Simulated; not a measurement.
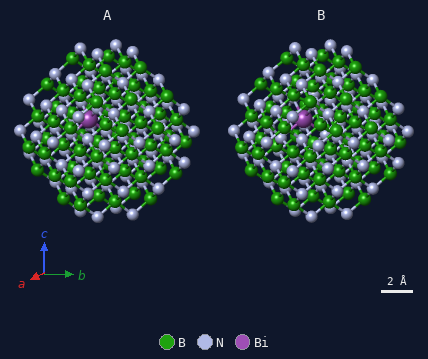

Two geometries of a defect cell of composition B₁₀₇N₁₀₈Bi (cell charge +1), drawn at one scale. One is the start of a relaxation, the other its converged end. A ball-and-stick model of the atoms within 5.8 Å of the atom that moves most (axes of the cell of the calculation (origin shifted)), seen slightly off an axis.

Level of theory: DFT, PBEsol, PAW, plane waves. Settings: plane-wave cutoff 420 eV; k-point mesh 1 × 1 × 1; mesh shifted by (0.25, 0.25, 0.25); collinear spin; atoms relaxed in a fixed cell; force threshold 0.03 eV/Å; at most 80 steps.

> Which geometry has the lower energy?

Structure B is the relaxed one. The atom that moves furthest is an N atom (0.46 Å along [−1 1 −1]). By element the largest moves are N 0.46 Å, B 0.16 Å, Bi 0.06 Å. The lattice vectors keep their values. Near-neighbour distances that change, for instance: Bi–N 1.530 → 1.989 Å, Bi–N 1.553 → 1.988 Å, Bi–N 1.589 → 1.989 Å, B–N 1.464 → 1.585 Å. Bond angles that change, for instance: N–B–N 112.0° → 97.5°, N–B–N 111.7° → 97.5°, B–N–Bi 111.6° → 97.7°. After 5 geometry steps the energy has fallen by 30.451 eV per cell of the calculation. The largest force component goes from 24 to 0.0057 eV/Å. Cost: 14 s on 1 × NVIDIA GB200 with 8 threads of Arm Neoverse-V2, peak memory 2.3 GiB.

Limits of the set-up: the cell is charged, on a uniform background, and energies carry no finite-size correction.
